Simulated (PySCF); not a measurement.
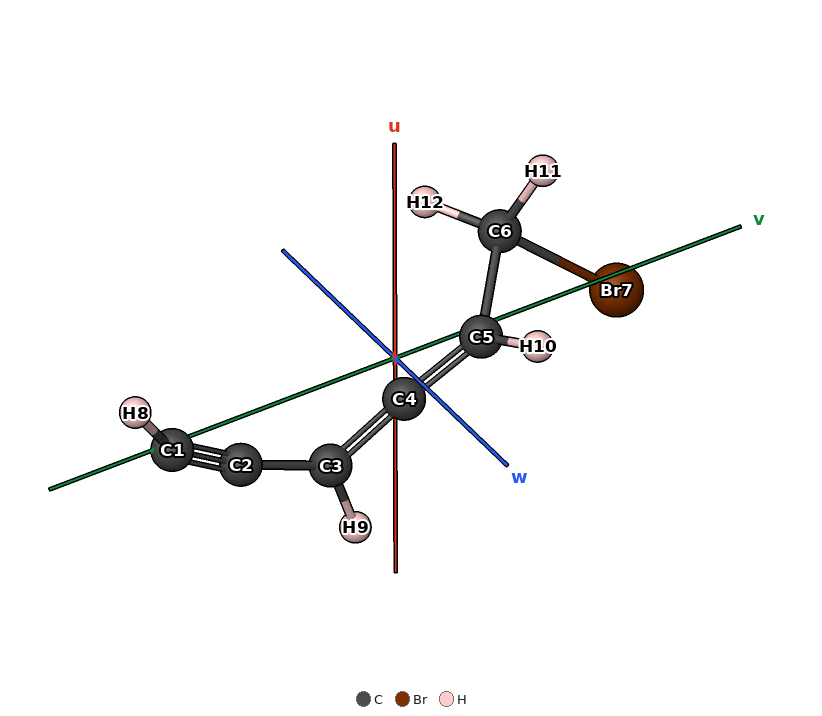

The lines u, v and w are the principal axes of the static dipole polarisability. Geometry: a distorted geometry made from a computed GFN2-xTB structure, not a minimum. Level of theory: B3LYP/def2-SVPD (PySCF 2.14.0).

Along which axis is the molecule most polarisable, and along which least?

Answer. Most along v (close to the long direction C1···Br7), least along w.

Give the three principal values.

Answer. u 85.6, v 169.9, w 67.1 bohr³; mean 107.5, anisotropy 94.9 bohr³.

The TDDFT B3LYP/def2-SVPD run behind this (12 atoms in its input) took 56 s of wall time on one thread of Arm Neoverse N1, with a peak memory of 0.79 GiB. The host was shared, so the time is rough.
